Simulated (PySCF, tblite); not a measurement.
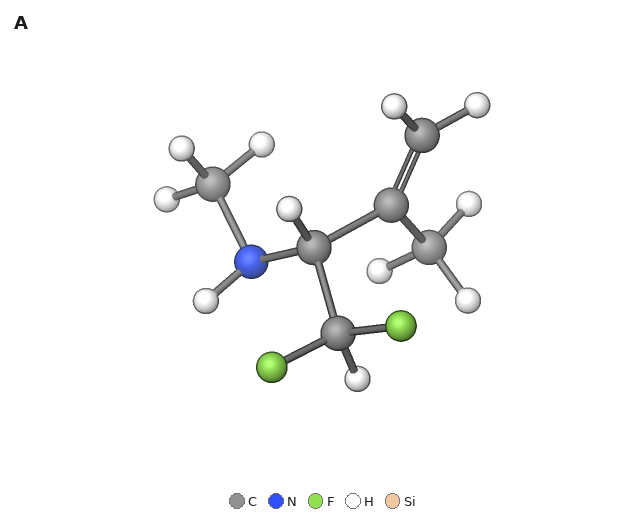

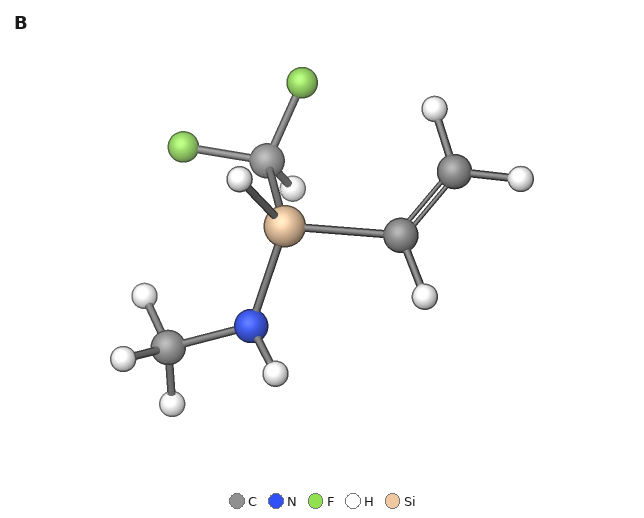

Two related species, optimised with GFN2-xTB; properties computed with PySCF 2.14.0. Both: charge 0, singlet.

Identify both.

A is C6H11F2N (C=C(C)[C@@H](NC)C(F)F), B is C4H9F2NSi (C=C[Si@H](NC)C(F)F).

Compare them. With PBE0/pcSseg-1: dipole moment (D), HOMO–LUMO gap (eV), HOMO energy (Kohn–Sham orbital) (eV), shielding of N (ppm), Hirshfeld charge of N (e), IAO charge of N (e). With GFN2-xTB: mean N–C length (Å), mean N–H length (Å).

| quantity | A | B |
| --- | --- | --- |
| dipole moment (D) | 1.94 | 3.02 |
| HOMO–LUMO gap (eV) | 7.10 | 6.48 |
| HOMO energy (Kohn–Sham orbital) (eV) | −6.93 | −7.00 |
| shielding of N (ppm) | 220.5 | 249.4 |
| Hirshfeld charge of N (e) | −0.15 | −0.24 |
| IAO charge of N (e) | −0.42 | −0.67 |
| mean N–C length (Å) | 1.453 | 1.450 |
| mean N–H length (Å) | 1.017 | 1.010 |

Each is one conformer, and GFN2-xTB frequency runs at these geometries show minima.

The geometry is semi-empirical. Around Si such bond lengths and angles can be off by a tenth of an ångström or more and by several degrees, and values that hang on the shape move with them.

Wall times with 17 to 20 atoms in the input: PBE0/pcSseg-1 NMR shielding in PySCF (2 runs), 84 s to 1.8 min each. They ran on one thread of Intel Xeon at 2.5 GHz. Each time covers all that its run computed. The hosts were shared with other jobs.
